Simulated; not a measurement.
**Geometry relaxation of C$_{2}$H$_{5}$Zn**

System: C$_{2}$H$_{5}$Zn, multiplicity 2.
Method: r2SCAN/def2-SVP, UKS.

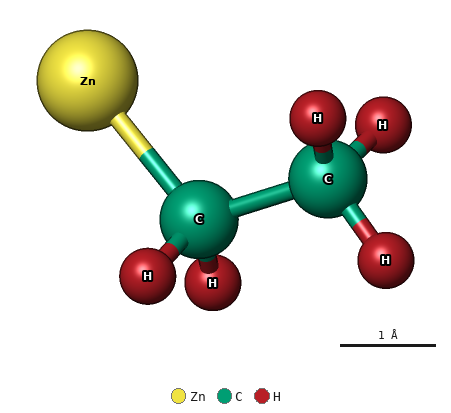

Fig. 1: The structure as given in the input (ball-and-stick view, seen at a tilt). Sticks mark near contacts. Bond lengths as drawn: C–C 1.53 Å, C–H 1.09 to 1.10 Å and C–Zn 1.96 Å.

The input
```yaml
crystal:
  periodic: [false, false, false]
  atoms:
    - {symbol: Zn, position_ang: [0.521310, -0.479880, 0.193880]}
    - {symbol: C, position_ang: [0.000380, -1.642790, -1.292580]}
    - {symbol: C, position_ang: [-1.157340, -1.131600, -2.150140]}
    - {symbol: H, position_ang: [-0.247790, -2.627070, -0.878570]}
    - {symbol: H, position_ang: [0.885570, -1.805020, -1.918630]}
    - {symbol: H, position_ang: [-0.929610, -0.166540, -2.611560]}
    - {symbol: H, position_ang: [-1.402420, -1.823120, -2.963990]}
    - {symbol: H, position_ang: [-2.070730, -0.994400, -1.564490]}
basis:
  gaussian: {orbitals: def2-SVP}
magnetization: {spin_polarized: true, initial_magnetization: 1}
hamiltonian: {xc: {name: r2SCAN}}
relax: {}
```

Run as:
```bash
dft run job.yaml --threads 8 --pin off --max-ram 17400MiB --events-out events.jsonl --progress --plain --runs-dir runs
```

Log
```
The last accepted step is kept in runs//last_step.txt (removed where the run ends without a failure and the disk answers)
Functional definition: r2SCAN
  name "r2SCAN"
  parameter k0 = 0.174
  parameter k1 = 0.065
  parameter a1 = 4.9479
  exchange = r2scan_x(k0 = k0, k1 = k1, a1 = a1)
  correlation = r2scan_c
964 factors; their error is unknown
mean field evaluation 1: about -50552.9996 eV, gradient 4.6e1 eV
mean field evaluation 2: about -50522.0067 eV, gradient 8.6e1 eV
mean field evaluation 4: about -50563.6281 eV, gradient 2.6e0 eV
mean field evaluation 8: about -50563.6204 eV, gradient 1.7e-1 eV
mean field evaluation 16: about -50563.6205 eV, gradient 3.7e-5 eV
mean field -50563.62051433 eV, -1858.1787806488 hartree, gradient 3.7e-5 eV, S^2 0.756330; 0 other end points of the search recorded, 0 dependent functions left out
the calculation of the forces begins
reference -50563.62053446 eV, -1858.1787813883 hartree; 24, 23 occupied and 60, 61 virtual orbitals, 964 factors
relax step   1: F+E_penalty+E_count = -50563.62051433 eV  Δ(F+E_penalty+E_count) = +0.000e0 eV  max|allowed force component| = 7.338e-1 eV/Å  Δτ_max = 0.0000 Å  (32 SCF iters, accepted)
these checks for a lower state are left out or cut short: starts, cluster_reference, orbital_swaps, neighbouring_geometries, increment
964 factors; their error is unknown
mean field -50563.64815298 eV, -1858.1797963504 hartree, gradient 1.6e-5 eV, S^2 0.756920; 0 other end points of the search recorded, 0 dependent functions left out
the calculation of the forces begins
reference -50563.64817312 eV, -1858.1797970904 hartree; 24, 23 occupied and 60, 61 virtual orbitals, 964 factors
relax step   2: F+E_penalty+E_count = -50563.64815298 eV  Δ(F+E_penalty+E_count) = -2.764e-2 eV  max|allowed force component| = 4.164e-1 eV/Å  Δτ_max = 0.0208 Å  (37 SCF iters, accepted)
these checks for a lower state are left out or cut short: starts, cluster_reference, orbital_swaps, neighbouring_geometries, increment
964 factors; their error is unknown
mean field -50563.65814425 eV, -1858.1801635228 hartree, gradient 1.5e-5 eV, S^2 0.757865; 0 other end points of the search recorded, 0 dependent functions left out
the calculation of the forces begins
reference -50563.65816441 eV, -1858.1801642637 hartree; 24, 23 occupied and 60, 61 virtual orbitals, 964 factors
relax step   3: F+E_penalty+E_count = -50563.65814425 eV  Δ(F+E_penalty+E_count) = -9.991e-3 eV  max|allowed force component| = 7.205e-2 eV/Å  Δτ_max = 0.0269 Å  (35 SCF iters, accepted)
these checks for a lower state are left out or cut short: starts, cluster_reference, orbital_swaps, neighbouring_geometries, increment
964 factors; their error is unknown
mean field evaluation 32: about -50563.7057 eV, gradient 2.6e-1 eV
mean field -50563.65839959 eV, -1858.1801729064 hartree, gradient 9.2e-6 eV, S^2 0.757925; 0 other end points of the search recorded, 0 dependent functions left out
the calculation of the forces begins
reference -50563.65841977 eV, -1858.1801736478 hartree; 24, 23 occupied and 60, 61 virtual orbitals, 964 factors
relax step   4: F+E_penalty+E_count = -50563.65839959 eV  Δ(F+E_penalty+E_count) = -2.553e-4 eV  max|allowed force component| = 1.220e-2 eV/Å  Δτ_max = 0.0046 Å  (31 SCF iters, accepted)
these checks for a lower state are left out or cut short: starts, cluster_reference, orbital_swaps, neighbouring_geometries, increment
964 factors; their error is unknown
mean field -50563.65841890 eV, -1858.1801736158 hartree, gradient 8.4e-5 eV, S^2 0.757920; 0 other end points of the search recorded, 0 dependent functions left out
the calculation of the forces begins
reference -50563.65843907 eV, -1858.1801743571 hartree; 24, 23 occupied and 60, 61 virtual orbitals, 964 factors
relax step   5: F+E_penalty+E_count = -50563.65841890 eV  Δ(F+E_penalty+E_count) = -1.930e-5 eV  max|allowed force component| = 1.191e-3 eV/Å  Δτ_max = 0.0008 Å  (26 SCF iters, accepted)
```

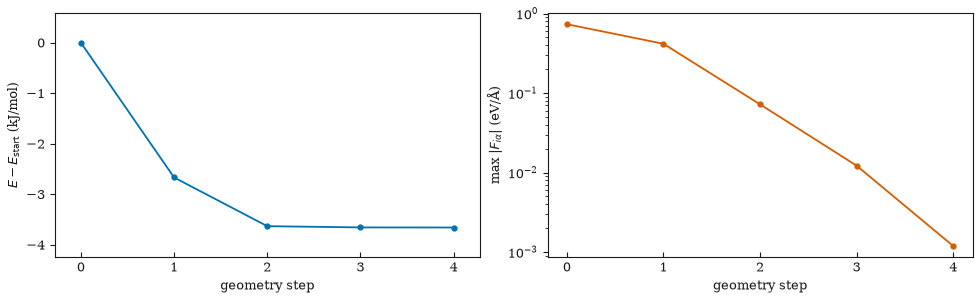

Fig. 2: Progress of the relaxation, step by step (the first geometry is step 0 here and step 1 in the log).

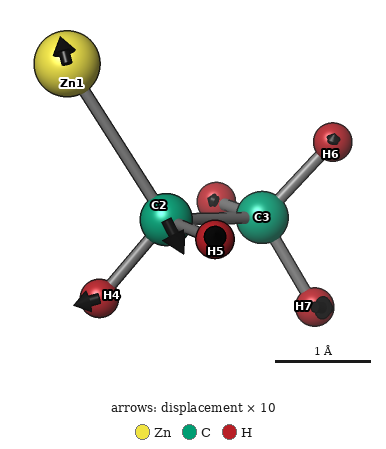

Fig. 3: The starting structure with the displacements as black arrows, magnified 10 times (ball-and-stick view, seen at a tilt). The two geometries are laid on each other by the best rigid fit. After 4 geometry steps the energy has fallen by 3.66 kJ/mol. Largest force component: 0.73 eV/Å at the start, 0.0012 eV/Å at the end. C2 moves most after the best rigid fit: 0.042 Å. Largest moves by element: C 0.042 Å, Zn 0.031 Å, H 0.031 Å. Among the contacts that change: Zn1–C2 1.958 → 2.027 Å, C3–H7 1.096 → 1.107 Å, C3–H6 1.094 → 1.103 Å, C2–H4 1.096 → 1.105 Å. Among the angles that change: Zn1–C2–H4 107.9° → 105.3°, C3–C2–H4 109.9° → 112.3°, H4–C2–H5 105.4° → 107.7°. (Atoms are counted from 1 in the order of the input.)

```
964 factors; their error is unknown
mean field -50563.65841890 eV, -1858.1801736158 hartree, gradient 8.4e-5 eV, S^2 0.757920; 1 other end points of the search recorded, 0 dependent functions left out
the calculation of the forces begins
reference -50563.65843907 eV, -1858.1801743571 hartree; 24, 23 occupied and 60, 61 virtual orbitals, 964 factors
Total energy: -50563.65843907 eV, -1858.1801743571 hartree
Atom 0 at     0.517671    -0.453683     0.210866 Å, force     0.000008     0.000245     0.000212 eV/Å
Atom 1 at    -0.005839    -1.671666    -1.322262 Å, force    -0.000487     0.000349    -0.000279 eV/Å
Atom 2 at    -1.159450    -1.132669    -2.153298 Å, force    -0.001191     0.000226    -0.001107 eV/Å
Atom 3 at    -0.244749    -2.643690    -0.854892 Å, force     0.000021    -0.000805     0.000440 eV/Å
Atom 4 at     0.914620    -1.802742    -1.918850 Å, force     0.000836    -0.000217    -0.000321 eV/Å
Atom 5 at    -0.922439    -0.157699    -2.611105 Å, force    -0.000171    -0.000359     0.000474 eV/Å
Atom 6 at    -1.425849    -1.814837    -2.982780 Å, force     0.000442     0.000382     0.000796 eV/Å
Atom 7 at    -2.074596    -0.993435    -1.553759 Å, force     0.000541     0.000178    -0.000216 eV/Å
Dipole moment:     0.000024     0.001575     0.001270 e Å
```

Trajectory as extended XYZ (Å, eV, eV/Å), 5 frames, from step=1 to step=5
```
8
Properties=species:S:1:pos:R:3:forces:R:3 step=1 energy=-50563.62051
Zn    0.5213   -0.4799    0.1939    0.1600   0.3529   0.4534
C     0.0004   -1.6428   -1.2926   -0.4750  -0.2728  -0.7338
C    -1.1573   -1.1316   -2.1501    0.2660   0.0300   0.3133
H    -0.2478   -2.6271   -0.8786   -0.0536  -0.2525   0.2845
H     0.8856   -1.8050   -1.9186    0.3666   0.0523  -0.1013
H    -0.9296   -0.1665   -2.6116    0.0629   0.2737  -0.1482
H    -1.4024   -1.8231   -2.9640   -0.0540  -0.2140  -0.2279
H    -2.0707   -0.9944   -1.5645   -0.2730   0.0303   0.1599
8
Properties=species:S:1:pos:R:3:forces:R:3 step=2 energy=-50563.64815
Zn    0.5180   -0.4730    0.1958    0.0976   0.2239   0.2834
C    -0.0020   -1.6574   -1.3068   -0.2303  -0.2091  -0.4164
C    -1.1605   -1.1289   -2.1515    0.1595  -0.0405   0.1417
H    -0.2446   -2.6380   -0.8611   -0.0128  -0.0239   0.0664
H     0.9063   -1.8032   -1.9173    0.0640   0.0318  -0.0042
H    -0.9282   -0.1576   -2.6137    0.0232   0.0651  -0.0339
H    -1.4119   -1.8208   -2.9724   -0.0387  -0.0502  -0.0818
H    -2.0776   -0.9915   -1.5590   -0.0626   0.0029   0.0448
8
Properties=species:S:1:pos:R:3:forces:R:3 step=3 energy=-50563.65814
Zn    0.5204   -0.4533    0.2140   -0.0039  -0.0046  -0.0078
C    -0.0051   -1.6691   -1.3195   -0.0390  -0.0372  -0.0721
C    -1.1605   -1.1331   -2.1548    0.0446   0.0105   0.0569
H    -0.2456   -2.6438   -0.8564    0.0108   0.0247   0.0066
H     0.9133   -1.8031   -1.9200   -0.0083   0.0108   0.0241
H    -0.9224   -0.1578   -2.6116   -0.0109  -0.0072  -0.0046
H    -1.4256   -1.8164   -2.9839    0.0077   0.0029   0.0107
H    -2.0750   -0.9939   -1.5539   -0.0008   0.0002  -0.0139
8
Properties=species:S:1:pos:R:3:forces:R:3 step=4 energy=-50563.65840
Zn    0.5176   -0.4541    0.2105    0.0005   0.0020   0.0022
C    -0.0059   -1.6720   -1.3226    0.0004   0.0015   0.0016
C    -1.1599   -1.1322   -2.1534    0.0114  -0.0111   0.0036
H    -0.2446   -2.6440   -0.8542    0.0007   0.0087  -0.0090
H     0.9153   -1.8026   -1.9187   -0.0122  -0.0007   0.0029
H    -0.9226   -0.1572   -2.6113   -0.0014  -0.0052   0.0027
H    -1.4255   -1.8151   -2.9826   -0.0044   0.0052  -0.0007
H    -2.0751   -0.9932   -1.5537    0.0050  -0.0005  -0.0033
8
Properties=species:S:1:pos:R:3:forces:R:3 step=5 energy=-50563.65842
Zn    0.5177   -0.4537    0.2109    0.0000   0.0002   0.0002
C    -0.0058   -1.6717   -1.3223   -0.0005   0.0003  -0.0003
C    -1.1595   -1.1327   -2.1533   -0.0012   0.0002  -0.0011
H    -0.2447   -2.6437   -0.8549    0.0000  -0.0008   0.0004
H     0.9146   -1.8027   -1.9188    0.0008  -0.0002  -0.0003
H    -0.9224   -0.1577   -2.6111   -0.0002  -0.0004   0.0005
H    -1.4258   -1.8148   -2.9828    0.0004   0.0004   0.0008
H    -2.0746   -0.9934   -1.5538    0.0005   0.0002  -0.0002
```

Key numbers

| quantity | value |
| --- | --- |
| outcome | converged |
| total energy | −1858.180174 hartree |
| basis functions | 84 |
| largest force | 0.002 eV/Å |
| ⟨S²⟩ | 0.758 |
| SCF solution under orbital rotations | stable |
| dipole moment | 0.01 D |
| hardware | 8 threads of Arm Neoverse V1, 24 GiB of memory available, shared host |
| wall time | 9.6 s (CPU time 66 s) |
| peak memory | 0.23 GiB |
